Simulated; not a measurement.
# Fe(100) / 1 layer LiH / Pt(100) under bias, part 3 of 3

Wanted: I(V), the biased transmission and the potential profile of Fe(100) / 1 layer LiH / Pt(100).

unnamed code; plane-wave DFT, PBE+D3(BJ), PAW files, collinear spin; relaxation of a short slab with its lowest layers held; PAW set soft_1 (the session's first sound run).

So far. Step 2 (Relaxing the junction's middle): The largest force component on a free atom ends at 0.0071 eV/Å, under the tolerance of 0.03, after 10 steps.

## (3) The bias sweep (continued)

Level of this step: plane-wave DFT, PBE, PAW files, collinear spin; density and current solved under bias between two reservoirs (Landauer), middle relaxed in a short slab, bulk layers laid on; PAW set soft_1.

Table of Hartree potential energy less that at 0 V, planar mean by z:

```csv
z (Å),0.5 V (eV),-0.5 V (eV),1 V (eV),-1 V (eV)
0,0.0124,-0.0143,0.0282,-0.0143
5,0.237,-0.239,0.476,-0.462
10,0.256,-0.259,0.514,-0.503
15,0.230,-0.244,0.456,-0.472
20,0.214,-0.239,0.394,-0.461
25,0.186,-0.226,0.348,-0.450
30,-0.0405,0.126,0.0338,0.133
35,-0.191,0.200,-0.401,0.392
40,-0.200,0.203,-0.414,0.414
45,-0.225,0.222,-0.452,0.456
50,-0.236,0.235,-0.472,0.484
55,-0.238,0.237,-0.474,0.487
60,-0.0354,0.0330,-0.0668,0.0801
```

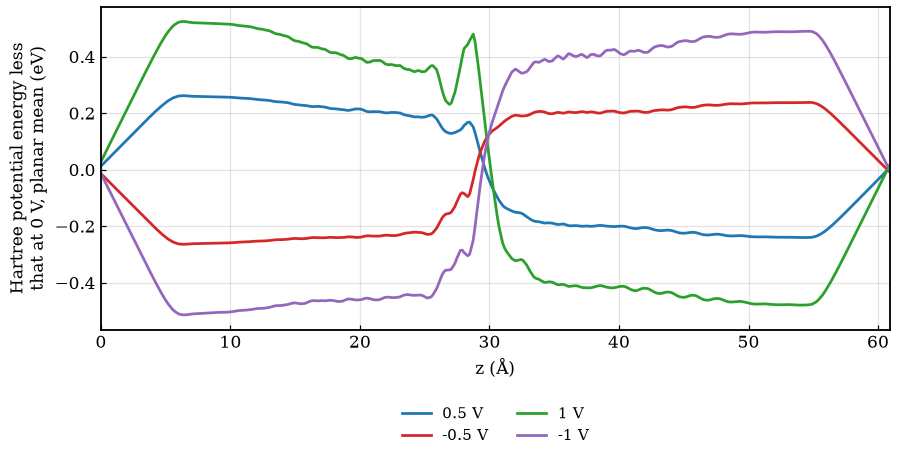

Hartree potential energy less that at 0 V, planar mean against z.

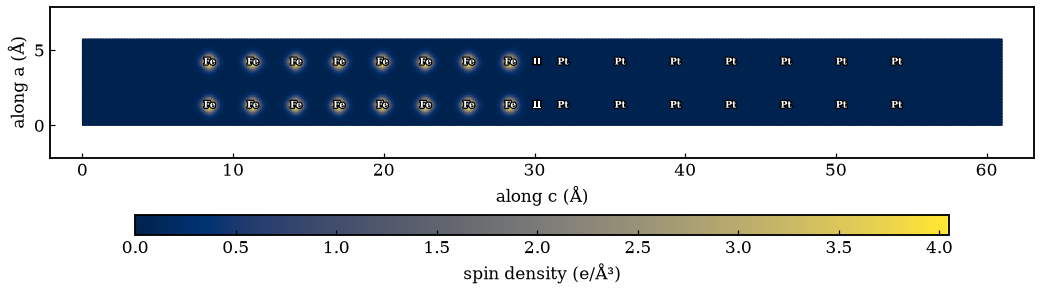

Spin density in the ca plane at fractional y = 0.000, with atoms of Fe and H and Pt within 0.2 Å of it. The map starts off the cell's origin, so that atoms lie inside it.

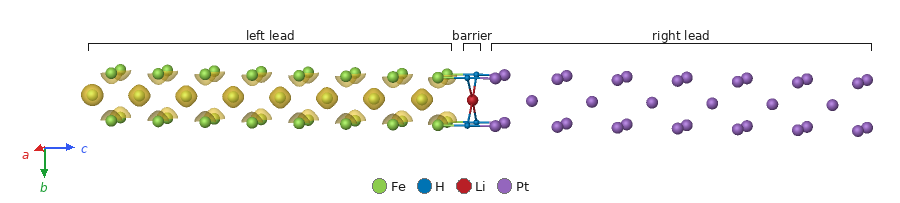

Surface of spin density = 0.65 e/Å³, which holds about 70 % of the integral of its size.

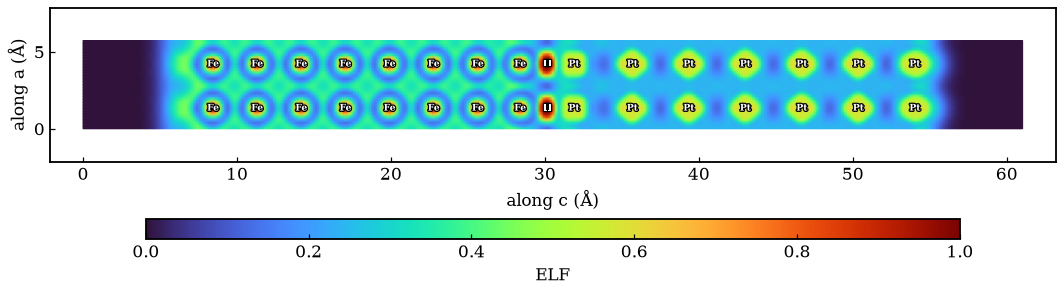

ELF in the ca plane at fractional y = 0.000, with atoms of Fe and H and Pt within 0.2 Å of it. It is the smooth field of the valence electrons, not physical close to the nuclei. The map starts off the cell's origin, so that atoms lie inside it.

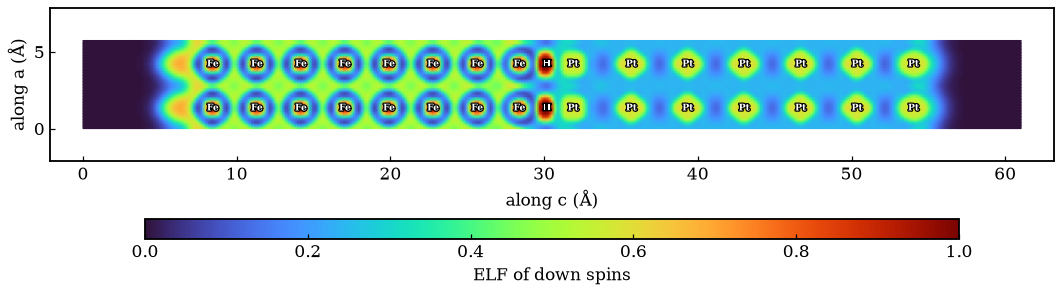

ELF of down spins in the ca plane at fractional y = 0.000, with atoms of Fe and H and Pt within 0.2 Å of it. It is the smooth field of the valence electrons, not physical close to the nuclei. The map starts off the cell's origin, so that atoms lie inside it.

The biased cycles converged, and the potential of a lead differs from one period to the next by at most 61 meV, more than the few hundredths of an eV wanted.

By hand: at 1 V the transmission averages 0.345 per spin between −V/2 and V/2, so I ≈ G0 T V = 7.748×10⁻⁵ S × 0.345 × 1 V = 2.7e-5 A, against 2.7e-5 A from the program's sum.

## (4) Slope of the curve

i

This step: plane-wave DFT, PBE, PAW files, collinear spin; density and current solved under bias between two reservoirs (Landauer), differences of the sweep; PAW set soft_1.

Table of dI/dV by differences by bias:

```
bias (V)  dI/dV by differences (G0 a cell)
  -0.750                             0.324
  -0.250                             0.287
   0.250                             0.340
   0.750                             0.352
```

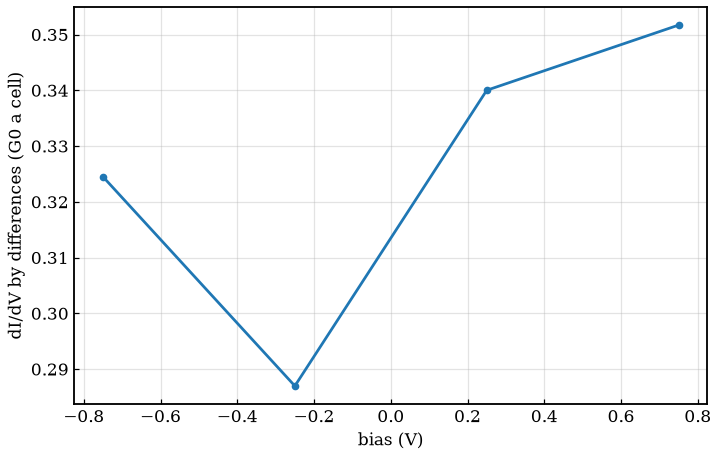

dI/dV by differences against bias.

Rectification, by row:

```
|V| (V)  I(+V) / |I(-V)|
    0.5            1.185
      1            1.131
```

## (5) Outcome

| Quantity | Value |
| --- | --- |
| conductance at 0 V | 3.2e14 S/m² |
| current density at -1 V | -2.88e14 A/m² |
| current density at -0.5 V | -1.35e14 A/m² |
| current density at 0.5 V | 1.60e14 A/m² |
| current density at 1 V | 3.26e14 A/m² |
| voltage drop at 1 V | 0.816 V |

The junction passes 3.3e14 A/m² at 1 V and has a conductance of 3.2e14 S/m² at 0 V. With 0.34 G0 per surface cell the junction lies between tunnelling and contact. 81.6 % of the bias falls between the cuts in the two leads at 1 V, the rest at the reservoirs. From 0.5 to 1 V in size, I/V changes by a factor of 1.0 on the positive branch (near linear) and 1.1 on the negative one (near linear). At ±1 V the current is 1.1 times larger when the lower lead has the higher Fermi level, and the half mesh gives the same sense (1.1). The leads' potential fails to repeat by up to 61 meV, more than the few hundredths of an eV wanted. On every other k-point the current differs by up to 5.5 % (at 0.5 V), a sign, though no proof, that the mesh serves. So thin a layer is no tunnel barrier yet. Spin-orbit coupling is left out, which matters for Pt. One magnetic start was tried, and the two spins conduct in parallel without mixing. The LiH is strained by -0.71 % in plane. Pt(100) is stretched by 3.4 % in plane to fit Fe(100).

Wall times in the study that this comes from, which may hold more runs than are used here (cutoff 420 eV), all on 4 threads of Arm Neoverse V1, shared host:

| run | level | formula | atoms | k-mesh | wall time |
| --- | --- | --- | --- | --- | --- |
| relaxation of atoms | PBE+D3(BJ), spin-polarised | LiFe4HPt4 | 10 | 9×9×1 | 3.9 min |
| SCF and current under bias | PBE, spin-polarised | LiFe16HPt13 | 31 | 7×7×1 | 2.3 h |

[Logs are printed without paths, hosts, clocks, repeated set-up lines and the standing remarks that a program may print on its own settings, such as how far it seeks lower states.]

[Hosts, paths, dates, database ids (printed as entryN), source tags and the programs' standing remarks are cut or masked in the printed files.]
